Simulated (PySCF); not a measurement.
# Run report: Ge26H34, excited-state calculation

- system: Ge26H34
- method: TDDFT PBE/def2-SVP, vertical, gas phase, core orbitals frozen in the response (PySCF 2.14.0)

The geometry comes from this level: GFN2-xTB.

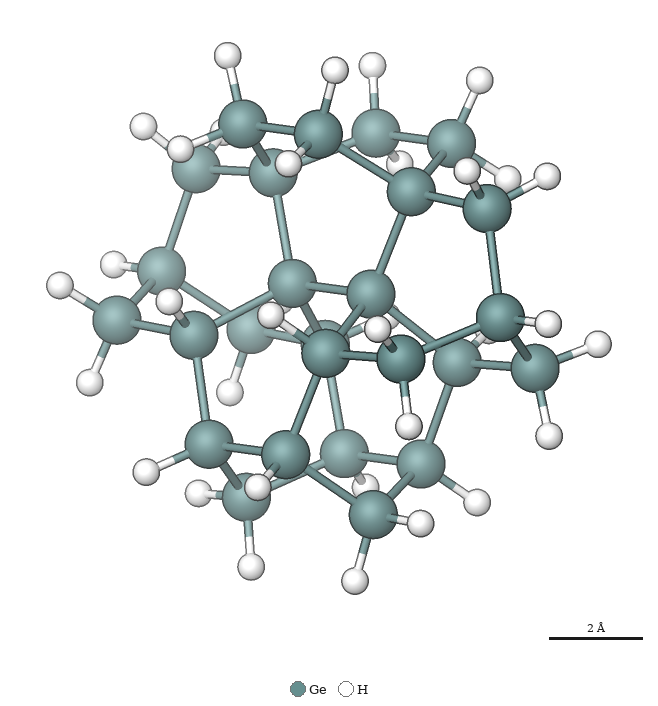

Fig. 1: The structure as given in the input (ball-and-stick view, seen at a tilt). Sticks mark near contacts.

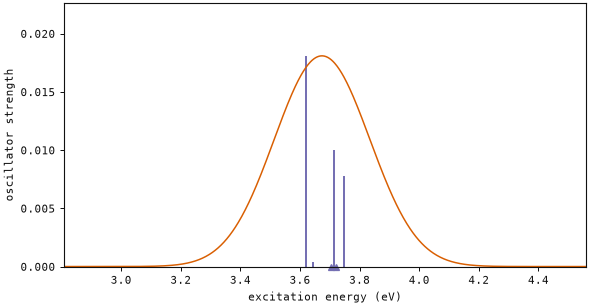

Fig. 2: Computed excitations as sticks (degenerate states added up, dark ones marked on the axis), with a Gaussian envelope of 0.35 eV full width at half maximum, scaled to the tallest. Of the 6 states the lowest lies at 3.62 eV (f = 0.018); the strongest line is at 3.62 eV, or 342 nm (f = 0.018).

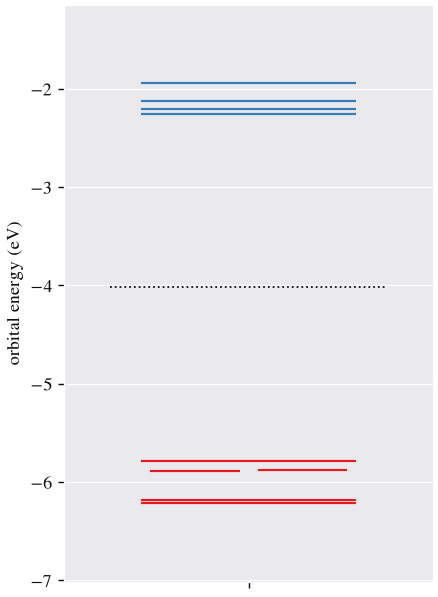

Fig. 3: Orbital energies near the frontier; the dotted line parts filled from empty levels, and levels within 0.02 eV of each other stand side by side. Highest filled −5.78 eV, lowest empty −2.25 eV, 3.53 eV apart.

These pictures come from the run below.

Input:
```
{"job": {"kind": "uv", "basis": "def2-SVP", "grid": 1, "kgrid": 0, "vcut": null, "nstates": 6, "ntriplets": 2, "tda": false, "delta": ["ip_vertical"], "pop": true, "xc": "PBE"}, "charge": 0, "multiplicity": 1}
Ge     0.002148     0.281653    -5.425216
Ge    -1.936606    -0.900058    -2.113754
Ge    -1.976163    -0.800466    -4.547487
Ge     0.000058    -4.309613    -2.032816
Ge     0.000164     0.282523     5.425270
Ge    -0.001015     0.403248     1.257972
Ge    -0.000054     0.403468    -1.257704
Ge    -1.977178    -0.800798     4.547640
Ge    -1.936870    -0.900365     2.113529
Ge    -1.995107    -3.185118     1.226393
Ge    -1.994547    -3.184531    -1.227287
Ge    -0.001371    -4.310444     2.032473
Ge     0.000559     2.715041    -2.211212
Ge     0.001812     2.576378    -4.658999
Ge    -1.963024     3.769532     1.209502
Ge    -0.000670     2.577134     4.659009
Ge    -1.963374     3.769292    -1.208887
Ge     0.000381     2.714723     2.210976
Ge     1.936810    -0.900591    -2.111927
Ge     1.978770    -0.801266    -4.545728
Ge     1.977875    -0.799676     4.547048
Ge     1.936180    -0.900483     2.113546
Ge     1.993154    -3.185281     1.227757
Ge     1.994038    -3.185426    -1.225665
Ge     1.964429     3.768421     1.209250
Ge     1.964419     3.769042    -1.209073
H      0.002440     0.282531    -6.958681
H     -3.211293    -0.184473    -1.628475
H     -3.244214    -0.163000    -5.090967
H     -2.064770    -2.214042    -5.110228
H      0.000235    -4.363305    -3.554772
H     -0.000565    -5.784423    -1.664621
H      0.000441     0.283842     6.958560
H     -3.245614    -0.163989     5.090319
H     -2.065121    -2.214180     5.110888
H     -3.211779    -0.184280     1.628307
H     -3.233205    -3.904368     1.785473
H     -3.232094    -3.904539    -1.787096
H     -0.001892    -4.366157     3.554341
H     -0.001459    -5.784972     1.661769
H     -1.177191     3.383942    -5.186939
H      1.182766     3.382483    -5.184506
H     -2.132247     5.194349     1.716817
H     -3.232950     3.112650     1.728341
H     -1.181498     3.383286     5.184869
H      1.178830     3.384782     5.185949
H     -2.133030     5.193927    -1.716921
H     -3.232780     3.111046    -1.727627
H      3.211471    -0.184612    -1.625986
H      3.247099    -0.164665    -5.088510
H      2.067231    -2.214327    -5.108175
H      3.245672    -0.161553     5.088853
H      2.067556    -2.212386     5.110716
H      3.210918    -0.185328     1.626732
H      3.230312    -3.905238     1.787540
H      3.231487    -3.905038    -1.785090
H      2.134370     5.193024     1.717540
H      3.232939     3.108531     1.727731
H      2.133477     5.193947    -1.716326
H      3.233545     3.110893    -1.727954
```

The first line tells a small driver script what to run in PySCF; the rest is the geometry in Å.

Command:
```bash
OMP_NUM_THREADS=4 python <driver script> task.json out
```

Output:
```
start: PBE on a coarse grid of 256682 points
cycle   1  E = -54007.6612810205  dE = -1.288e+01  |g| = 2.311e+00  |ddm| = 9.529e+00
cycle   2  E = -54007.3641374806  dE =  2.971e-01  |g| = 2.813e+00  |ddm| = 3.455e+00
cycle   3  E = -54008.0831154055  dE = -7.190e-01  |g| = 3.300e-01  |ddm| = 2.482e+00
cycle   4  E = -54008.1208819493  dE = -3.777e-02  |g| = 1.003e-01  |ddm| = 7.190e-01
cycle   5  E = -54008.1236646714  dE = -2.783e-03  |g| = 5.126e-02  |ddm| = 2.425e-01
cycle   6  E = -54008.1245326807  dE = -8.680e-04  |g| = 9.322e-03  |ddm| = 9.658e-02
final grid: 256682 points
cycle   7  E = -54008.1244749028  dE =  5.778e-05  |g| = 1.847e-02  |ddm| = 4.485e-02
cycle   8  E = -54008.1239817500  dE =  4.932e-04  |g| = 4.169e-02  |ddm| = 9.698e-02
cycle   9  E = -54008.1245289073  dE = -5.472e-04  |g| = 6.857e-03  |ddm| = 7.397e-02
cycle  10  E = -54008.1245535349  dE = -2.463e-05  |g| = 1.162e-03  |ddm| = 1.253e-02
cycle  11  E = -54008.1245692027  dE = -1.567e-05  |g| = 2.526e-04  |ddm| = 2.015e-03
cycle  12  E = -54008.1245672956  dE =  1.907e-06  |g| = 1.004e-04  |ddm| = 5.153e-04
cycle  13  E = -54008.1245533106  dE =  1.399e-05  |g| = 2.509e-05  |ddm| = 1.943e-04
cycle  14  E = -54008.1245596234  dE = -6.313e-06  |g| = 8.557e-06  |ddm| = 6.882e-05
converged SCF energy = -54008.1245596234
Vertical ionisation energy (delta-SCF) = 7.1177 eV   <S^2> = 0.751

Static polarisability (au): isotropic 864.404, principal 687.291 879.362 1026.559

Singlet excitations
state   eV       nm        f      main configurations
  1   3.6206    342.4   0.01809   H->L 0.96
  2   3.6428    340.4   0.00042   H->L+1 0.96
  3   3.7030    334.8   0.00000   H->L+2 0.99
  4   3.7152    333.7   0.00998   H-1->L 0.98
  5   3.7213    333.2   0.00000   H-1->L+1 0.99
  6   3.7479    330.8   0.00779   H-2->L+1 0.97

Triplet excitations (Tamm-Dancoff, eV): 3.4491 3.5044
```

Results in brief:

| quantity | value |
| --- | --- |
| outcome | converged |
| total energy | −54008.124560 hartree |
| HOMO | −5.78 eV |
| LUMO | −2.25 eV |
| dipole moment | 0.15 D |
| mean polarisability | 864.40 a.u. |
| vertical ionisation energy | 7.12 eV |
| lowest singlet excitation | 3.62 eV |
| hardware | 4 CPU threads, shared host |
| wall time | 5.5 min (CPU time 17 min) |
| peak memory | 3.6 GiB |

Remarks:

Spin–orbit coupling is left out, which matters for the heavy atoms.

Hardware used: 4 threads of Arm Neoverse N1. The machine was shared with other jobs.
